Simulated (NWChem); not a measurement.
**Energy and gradient calculation, with input and output: GaBr**

- system: GaBr
- method: SVWN5/aug-cc-pVTZ, RKS (NWChem 7.3.0)

The geometry comes from this level: PBE0-D4/def2-TZVP.

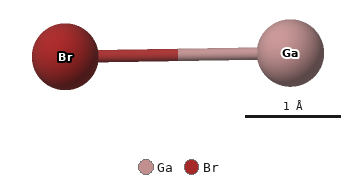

Figure 1. The structure (ball-and-stick view, seen at a tilt). Sticks mark near contacts. Bond lengths as drawn: Br–Ga 2.37 Å.

## Key numbers

```tsv
quantity	value
outcome	converged
total energy	−4492.598868 hartree
basis functions	118
largest force	0.285 eV/Å
dipole moment	2.38 D
hardware	1 thread of Intel Xeon (Granite Rapids), 12 GiB of memory available, shared host
wall time	7.9 min
peak memory	0.14 GiB
```

## Input file
```
start run
title "BrGa gradient"
memory total 2200 mb
charge 0

geometry units bohr noautosym nocenter noautoz
 Ga  0.00000000  0.00000000  0.02613491
 Br  0.00000000  0.00000000  4.51289275
end

basis spherical bse
 Ga library aug-cc-pVTZ
 Br library aug-cc-pVTZ
end

dft
 xc slater vwn_5
 grid fine
 convergence energy 1e-08
 maxiter 100
 mulliken
 noprint "final vectors analysis"
end

task dft gradient
```

Launched with:
```bash
nwchem run.nw > run.out
```

## The program's output
```
Northwest Computational Chemistry Package (NWChem) 7.3.0
             --------------------------------------------------------

           Job information
           ---------------

    nwchem branch   = 7.3.0
    use scalapack   = T
    input           = run.nw
    prefix          = run.
    data base       = ./run.db
    status          = startup
    nproc           =        1

           Memory information
           ------------------

    heap     =     72089596 doubles =      550.0 Mbytes
    stack    =     72089601 doubles =      550.0 Mbytes
    global   =    144179200 doubles =     1100.0 Mbytes (distinct from heap & stack)
    total    =    288358397 doubles =     2200.0 Mbytes
    verify   = yes
    hardfail = no

           Directory information
           ---------------------

  0 permanent = .
  0 scratch   = .

                                NWChem Input Module
                                -------------------

                                   BrGa gradient
                                   -------------

                             Geometry "geometry" -> ""
                             -------------------------

 Output coordinates in a.u. (scale by  1.000000000 to convert to a.u.)

  No.       Tag          Charge          X              Y              Z
 ---- ---------------- ---------- -------------- -------------- --------------
    1 Ga                  31.0000     0.00000000     0.00000000     0.02613491
    2 Br                  35.0000     0.00000000     0.00000000     4.51289275

      Atomic Mass
      -----------

      Ga                68.925700
      Br                79.916500

 Effective nuclear repulsion energy (a.u.)     241.8227233766

            Nuclear Dipole moment (a.u.)
            ----------------------------
        X                 Y               Z
 ---------------- ---------------- ----------------
     0.0000000000     0.0000000000   158.7614284600

            XYZ format geometry
            -------------------
     2
 geometry
 Ga                    0.00000000     0.00000000     0.01383000
 Br                    0.00000000     0.00000000     2.38812017

 ==============================================================================
                                internuclear distances
 ------------------------------------------------------------------------------
       center one      |      center two      | atomic units |       a.u.
 ------------------------------------------------------------------------------
    2 Br               |   1 Ga               |     4.48676  |     4.48676
 ------------------------------------------------------------------------------
                         number of included internuclear distances:          1
 ==============================================================================

                      Basis "ao basis" -> "" (spherical)
                      -----
  [basis functions not shown]

 Summary of "ao basis" -> "" (spherical)
 ------------------------------------------------------------------------------
       Tag                 Description            Shells   Functions and Types
 ---------------- ------------------------------  ------  ---------------------
 Ga                       aug-cc-pVTZ               19       59   7s6p4d2f
 Br                       aug-cc-pVTZ               19       59   7s6p4d2f

                                 NWChem DFT Module
                                 -----------------

                                   BrGa gradient

 Summary of "ao basis" -> "ao basis" (spherical)
 ------------------------------------------------------------------------------
       Tag                 Description            Shells   Functions and Types
 ---------------- ------------------------------  ------  ---------------------
 Ga                       aug-cc-pVTZ               19       59   7s6p4d2f
 Br                       aug-cc-pVTZ               19       59   7s6p4d2f

  Caching 1-el integrals
  itol2e modified to match energy
  convergence criterion.
  tol_rho modified to match energy
  convergence criterion.

            General Information
            -------------------
          SCF calculation type: DFT
          Wavefunction type:  closed shell.
          No. of atoms     :     2
          No. of electrons :    66
           Alpha electrons :    33
            Beta electrons :    33
          Charge           :     0
          Spin multiplicity:     1
          Use of symmetry is: off; symmetry adaption is: off
          Maximum number of iterations: 100
          AO basis - number of functions:   118
                     number of shells:    38
          Convergence on energy requested:  1.00D-08
          Convergence on density requested:  1.00D-05
          Convergence on gradient requested:  5.00D-04

              XC Information
              --------------
                        Slater Exchange Functional  1.000 local
                      VWN V Correlation Functional  1.000 local

             Grid Information
             ----------------
          Grid used for XC integration:  fine
          Radial quadrature: Mura-Knowles
          Angular quadrature: Lebedev.
          Tag              B.-S. Rad. Rad. Pts. Rad. Cut. Ang. Pts.
          ---              ---------- --------- --------- ---------
          Ga                  1.30      140          14.0       974
          Br                  1.15      140          15.0       974
          Grid pruning is: on
          Number of quadrature shells:   280
          Spatial weights used:  Erf1

          Convergence Information
          -----------------------
          Convergence aids based upon iterative change in
          total energy or number of iterations.
          Levelshifting, if invoked, occurs when the
          HOMO/LUMO gap drops below (HL_TOL):  1.00D-02
          DIIS, if invoked, will attempt to extrapolate
          using up to (NFOCK): 10 stored Fock matrices.

                    Damping( 0%)  Levelshifting(0.5)       DIIS
                  --------------- ------------------- ---------------
          dE  on:    start            ASAP                start
          dE off:    2 iters        100 iters           100 iters

      Screening Tolerance Information
      -------------------------------
          Density screening/tol_rho:  1.00D-11
          AO Gaussian exp screening on grid/accAOfunc:  18
          CD Gaussian exp screening on grid/accCDfunc:  20
          XC Gaussian exp screening on grid/accXCfunc:  20
          Schwarz screening/accCoul:  1.00D-09

      Superposition of Atomic Density Guess
      -------------------------------------

 Sum of atomic energies:       -4495.70926308

      Non-variational initial energy
      ------------------------------

 Total energy =   -4495.781239
 1-e energy   =   -6750.145301
 2-e energy   =    2012.541339
 HOMO         =      -0.278402
 LUMO         =      -0.000378

   Time after variat. SCF:     17.4

     ---------------------------------------------
      Total Density - Mulliken Population Analysis
     ---------------------------------------------

    Atom       Charge   Shell Charges
 -----------   ------   -------------------------------------------------------
    1 Ga  31    30.42   2.00  2.00  2.01  0.42  1.04  0.52  0.01  6.00  0.01  5.99  0.27  0.11  0.00  9.61  0.41  0.03 -0.00  0.01 -0.00
    2 Br  35    35.58   2.00  2.00  1.93  0.37  1.16  0.49 -0.01  6.00  5.84  1.23  3.17  1.36  0.01  9.68  0.32  0.01  0.01  0.00  0.00
   Time prior to 1st pass:     17.4

 Grid_pts file          = ./run.gridpts.0
 Record size in doubles =  12289        No. of grid_pts per rec  =   3070
 Max. records in memory =     99        Max. recs in file   = *********

           Memory utilization after 1st SCF pass:
           Heap Space remaining (MW):       37.31            37312084
          Stack Space remaining (MW):       72.09            72088884

   convergence    iter        energy       DeltaE   RMS-Dens  Diis-err    time
 ---------------- ----- ----------------- --------- --------- ---------  ------
 d= 0,ls=0.0,diis     1  -4492.5324715509 -4.73D+03  1.34D-02  1.28D+00    38.8
 d= 0,ls=0.0,diis     2  -4492.2801883793  2.52D-01  1.09D-02  2.00D+00    61.1
 d= 0,ls=0.0,diis     3  -4492.5249193600 -2.45D-01  4.63D-03  4.31D-01    83.1
 d= 0,ls=0.0,diis     4  -4492.5972877750 -7.24D-02  1.33D-03  2.75D-02   105.0
 d= 0,ls=0.0,diis     5  -4492.5984320708 -1.14D-03  3.98D-04  3.40D-03   126.9
  Resetting Diis
 d= 0,ls=0.0,diis     6  -4492.5988357664 -4.04D-04  1.01D-04  1.52D-04   149.2
 d= 0,ls=0.0,diis     7  -4492.5988675684 -3.18D-05  3.40D-05  5.34D-06   171.6
 d= 0,ls=0.0,diis     8  -4492.5988668538  7.15D-07  2.08D-05  1.06D-05   193.5
 d= 0,ls=0.0,diis     9  -4492.5988681761 -1.32D-06  3.77D-06  4.25D-07   215.4
 d= 0,ls=0.0,diis    10  -4492.5988682454 -6.93D-08  7.10D-07  5.64D-09   237.4
 d= 0,ls=0.0,diis    11  -4492.5988682463 -9.50D-10  1.28D-07  3.76D-10   259.3

         Total DFT energy =    -4492.598868246344
      One electron energy =    -6748.071295384978
           Coulomb energy =     2173.342908554840
    Exchange-Corr. energy =     -159.693204792780
 Nuclear repulsion energy =      241.822723376575

 Numeric. integr. density =       65.999999998253

     Total iterative time =    241.9s

     ---------------------------------------------
      Total Density - Mulliken Population Analysis
     ---------------------------------------------

    Atom       Charge   Shell Charges
 -----------   ------   -------------------------------------------------------
    1 Ga  31    30.86   2.00  2.00  2.04  0.45  1.32  0.30  0.01  6.00 -0.04  6.06  0.51  0.15  0.00  9.49  0.52  0.05 -0.00  0.02 -0.01
    2 Br  35    35.14   2.00  2.01  1.86  0.49  1.10  0.48 -0.02  6.00  5.80  1.31  2.73  1.35  0.03  9.62  0.38  0.01 -0.01  0.00 -0.00

     -------------------------------------------
      Total Density - Lowdin Population Analysis
     -------------------------------------------

    Atom       Charge   Shell Charges
 -----------   ------   -------------------------------------------------------
    1 Ga  31    31.11   2.00  1.96  1.27  0.99  0.85  0.39  0.08  5.99  2.60  3.30  0.65  0.33  0.04  9.25  0.74  0.26  0.12  0.05  0.25
    2 Br  35    34.89   2.00  1.93  1.30  0.75  1.10  0.45  0.15  5.99  4.80  1.91  2.74  1.34  0.25  9.31  0.67  0.05  0.14  0.00  0.04

 center of mass
 --------------
 x =   0.00000000 y =   0.00000000 z =   2.43516933

 moments of inertia (a.u.)
 ------------------
         745.000940396801           0.000000000000           0.000000000000
           0.000000000000         745.000940396801           0.000000000000
           0.000000000000           0.000000000000           0.000000000000

     Multipole analysis of the density
     ---------------------------------

     L   x y z        total         alpha         beta         nuclear
     -   - - -        -----         -----         ----         -------
     0   0 0 0     -0.000000    -33.000000    -33.000000     66.000000

     1   1 0 0      0.000000      0.000000      0.000000      0.000000
     1   0 1 0      0.000000      0.000000      0.000000      0.000000
     1   0 0 1     -0.935483    -79.848456    -79.848456    158.761428

     2   2 0 0    -24.998433    -12.499216    -12.499216      0.000000
     2   1 1 0      0.000000      0.000000      0.000000      0.000000
     2   1 0 1      0.000000      0.000000      0.000000      0.000000
     2   0 2 0    -24.998433    -12.499216    -12.499216      0.000000
     2   0 1 1      0.000000      0.000000      0.000000      0.000000
     2   0 0 2    -30.620678   -371.729443   -371.729443    712.838208

            General Information
            -------------------
          SCF calculation type: DFT
          Wavefunction type:  closed shell.
          No. of atoms     :     2
          No. of electrons :    66
           Alpha electrons :    33
            Beta electrons :    33
          Charge           :     0
          Spin multiplicity:     1
          Use of symmetry is: off; symmetry adaption is: off
          Maximum number of iterations: 100
          AO basis - number of functions:   118
                     number of shells:    38
          Convergence on energy requested:  1.00D-08
          Convergence on density requested:  1.00D-05
          Convergence on gradient requested:  5.00D-04

              XC Information
              --------------
                        Slater Exchange Functional  1.000 local
                      VWN V Correlation Functional  1.000 local

             Grid Information
             ----------------
          Grid used for XC integration:  fine
          Radial quadrature: Mura-Knowles
          Angular quadrature: Lebedev.
          Tag              B.-S. Rad. Rad. Pts. Rad. Cut. Ang. Pts.
          ---              ---------- --------- --------- ---------
          Ga                  1.30      140          14.0       974
          Br                  1.15      140          15.0       974
          Grid pruning is: on
          Number of quadrature shells:   280
          Spatial weights used:  Erf1

          Convergence Information
          -----------------------
          Convergence aids based upon iterative change in
          total energy or number of iterations.
          Levelshifting, if invoked, occurs when the
          HOMO/LUMO gap drops below (HL_TOL):  1.00D-02
          DIIS, if invoked, will attempt to extrapolate
          using up to (NFOCK): 10 stored Fock matrices.

                    Damping( 0%)  Levelshifting(0.5)       DIIS
                  --------------- ------------------- ---------------
          dE  on:    start            ASAP                start
          dE off:    2 iters        100 iters           100 iters

      Screening Tolerance Information
      -------------------------------
          Density screening/tol_rho:  1.00D-11
          AO Gaussian exp screening on grid/accAOfunc:  18
          CD Gaussian exp screening on grid/accCDfunc:  20
          XC Gaussian exp screening on grid/accXCfunc:  20
          Schwarz screening/accCoul:  1.00D-09

                            NWChem DFT Gradient Module
                            --------------------------

                                   BrGa gradient

  charge          =   0.00
  wavefunction    = closed shell

                         DFT ENERGY GRADIENTS

    atom               coordinates                        gradient
                 x          y          z           x          y          z
   1 Ga      0.000000   0.000000   0.026135    0.000000   0.000000  -0.005539
   2 Br      0.000000   0.000000   4.512893   -0.000000  -0.000000   0.005539

                 ----------------------------------------
                 |  Time  |  1-e(secs)   |  2-e(secs)   |
                 ----------------------------------------
                 |  CPU   |       0.01   |     210.64   |
                 ----------------------------------------
                 |  WALL  |       0.01   |     210.64   |
                 ----------------------------------------

 Task  times  cpu:      470.8s     wall:      470.8s
 Total times  cpu:      470.8s     wall:      470.8s
```
